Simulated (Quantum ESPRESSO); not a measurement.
# The band structure of SnSe₂

A single layer of SnSe₂ with a hexagonal cell, 3.2 Å from its lowest to its highest nuclei, with a = 3.872 Å in the plane. The bands below were calculated in Quantum ESPRESSO with the PBE functional (a plane-wave cutoff of 1415 eV). Dots are the computed points. Zero is the top of the valence band.

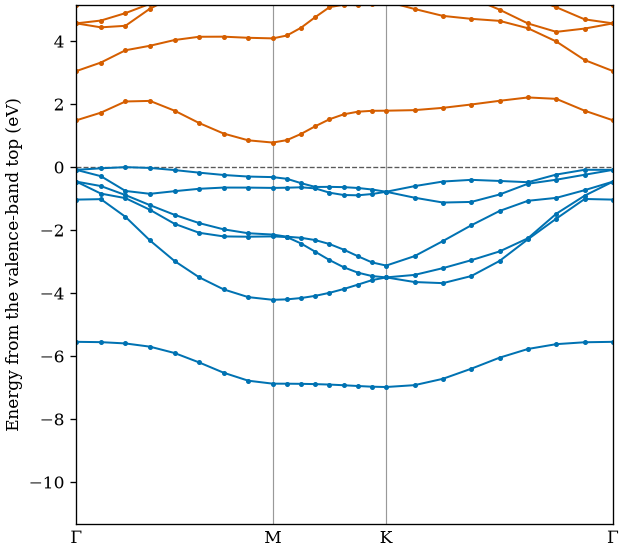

On the lines shown, the highest filled state is between Γ and M (about 25 % of the way from Γ), the lowest empty one at M. The gap between them is 0.78 eV and indirect; the smallest vertical gap is 1.10 eV, at M. The top valence bands (5 of them) reach down to −4.2 eV. A gap of 1.3 eV parts them from the next set. Spin–orbit coupling is left out.

Measured cost of this study's runs, whether or not they are used above (Quantum ESPRESSO's pw.x, PBE, SnSe2, 3 atoms, cutoff 104 Ry), all on 8 MPI ranks of Arm Neoverse V1, shared host:

| run | k-mesh | wall time |
| --- | --- | --- |
| SCF | 9×9×1 | 46 s |
| bands at fixed density | – | 18 s |

Each time is that of one step. Some steps read the files of earlier runs, which need not all be listed here.

[This study's Quantum ESPRESSO runs used version 7.5.]
